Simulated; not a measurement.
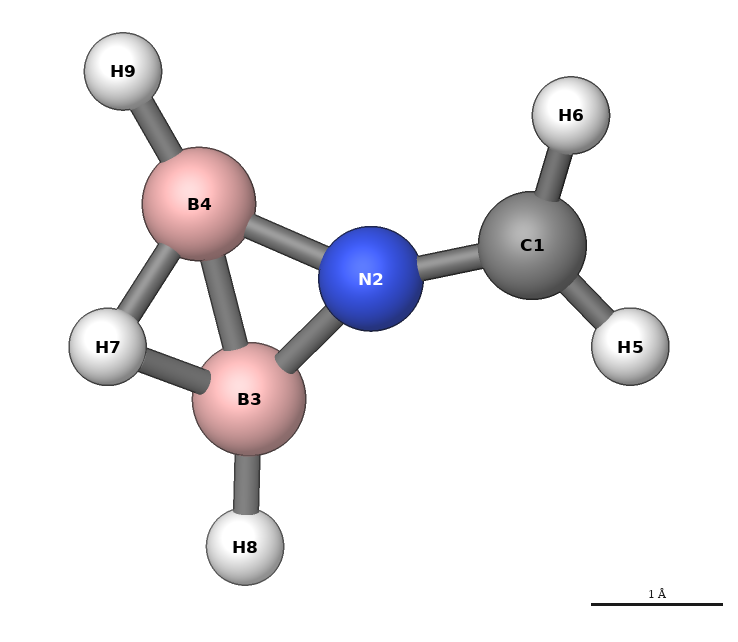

Numbered structure. The geometry was computed by an optimisation with PBE0-D4/def2-TZVP. No frequency run is at hand to confirm it as a minimum.

Which atoms are bonded, and how long are the bonds?

| bond | length (Å) |
| --- | --- |
| C1–N2 | 1.282 |
| C1–H5 | 1.083 |
| C1–H6 | 1.083 |
| N2–B3 | 1.457 |
| N2–B4 | 1.457 |
| B3–B4 | 1.585 |
| B3–H7 | 1.324 |
| B3–H8 | 1.181 |
| B4–H7 | 1.324 |
| B4–H9 | 1.181 |

Run time: a run of the PBE0-D4/def2-TZVP calculation behind this (9 atoms in its input) took 41 s of wall time on 2 threads of Intel Xeon Platinum 8259CL. The host was shared with other jobs. The program was a development build.
